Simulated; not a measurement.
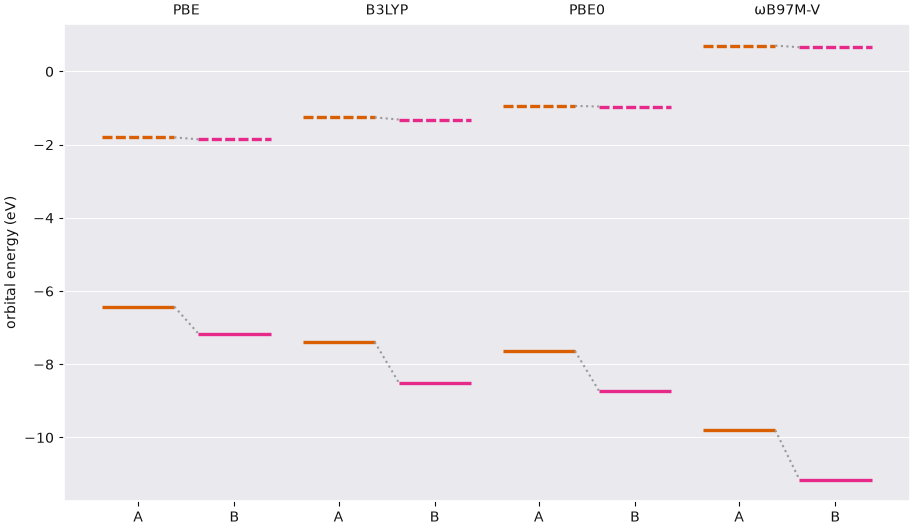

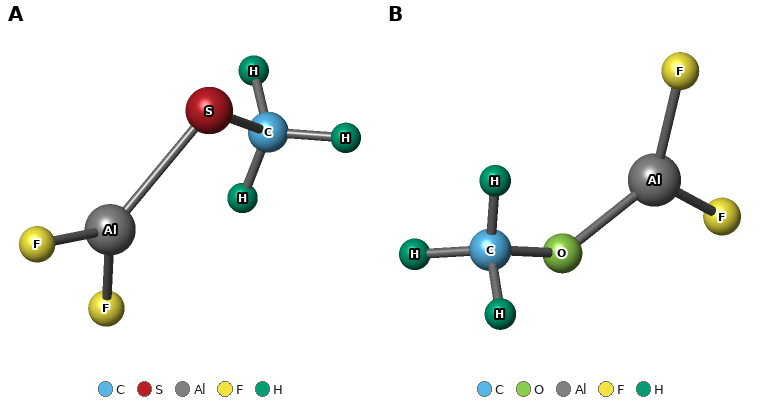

One change: A, CH₃AlF₂S (SMILES C[S][Al]([F])[F]), becomes B, CH₃AlF₂O (SMILES C[O][Al]([F])[F]). CH₃S (bound through S) on Al is replaced by CH₃O (bound through O). HOMO (solid) and LUMO (dashed) computed in def2-TZVPP at PBE0-D4/def2-TZVP geometries, both minima by their frequencies, gas phase. Empty levels above zero depend strongly on the basis.

What does the change do to HOMO and LUMO?

Answer. PBE: the HOMO falls by 0.74 eV, the LUMO falls by 0.05 eV, and the separation goes from 4.62 to 5.31 eV. B3LYP: the HOMO falls by 1.11 eV, the LUMO falls by 0.06 eV, and the separation goes from 6.14 to 7.19 eV. PBE0: the HOMO falls by 1.09 eV, the LUMO falls by 0.02 eV, and the separation goes from 6.70 to 7.77 eV. ωB97M-V: the HOMO falls by 1.35 eV, the LUMO falls by 0.04 eV, and the separation goes from 10.51 to 11.81 eV.

Do the functionals agree on the effect?

Answer. They agree on the direction for both levels; the HOMO shift lies between −1.35 and −0.74 eV and the LUMO shift between −0.06 and −0.02 eV, while the separations themselves differ by up to 6.5 eV between functionals.

Note: one conformer of each flexible molecule.
